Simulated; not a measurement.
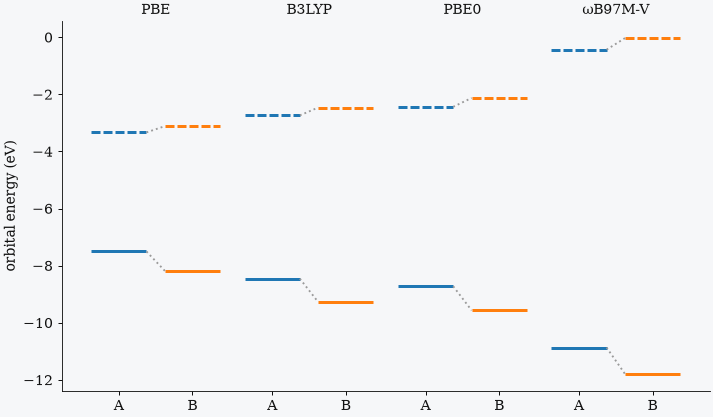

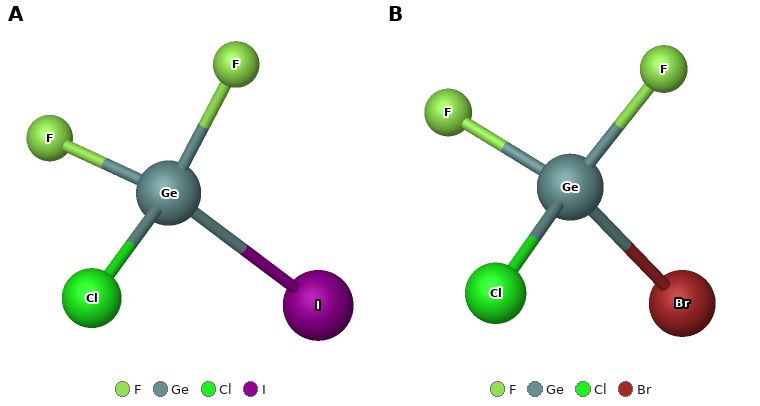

One change: A, GeIClF₂ (SMILES [F][Ge]([F])([Cl])[I]), becomes B, GeBrClF₂ (SMILES [F][Ge]([F])([Cl])[Br]). I on Ge is replaced by Br. HOMO (solid) and LUMO (dashed) computed in def2-TZVPP at PBE0-D4/def2-TZVP geometries, both minima by their frequencies, gas phase.

### What does the change do to HOMO and LUMO?

PBE: the HOMO falls by 0.68 eV, the LUMO rises by 0.22 eV, and the separation goes from 4.17 to 5.07 eV. B3LYP: the HOMO falls by 0.82 eV, the LUMO rises by 0.28 eV, and the separation goes from 5.72 to 6.82 eV. PBE0: the HOMO falls by 0.84 eV, the LUMO rises by 0.31 eV, and the separation goes from 6.29 to 7.44 eV. ωB97M-V: the HOMO falls by 0.93 eV, the LUMO rises by 0.41 eV, and the separation goes from 10.43 to 11.77 eV.

### Do the functionals agree on the effect?

They agree on the direction for both levels; the HOMO shift lies between −0.93 and −0.68 eV and the LUMO shift between 0.22 and 0.41 eV, while the separations themselves differ by up to 6.7 eV between functionals.

Known limits of this run: core potentials past krypton; spin-orbit coupling is left out, and with I it can shift these values.
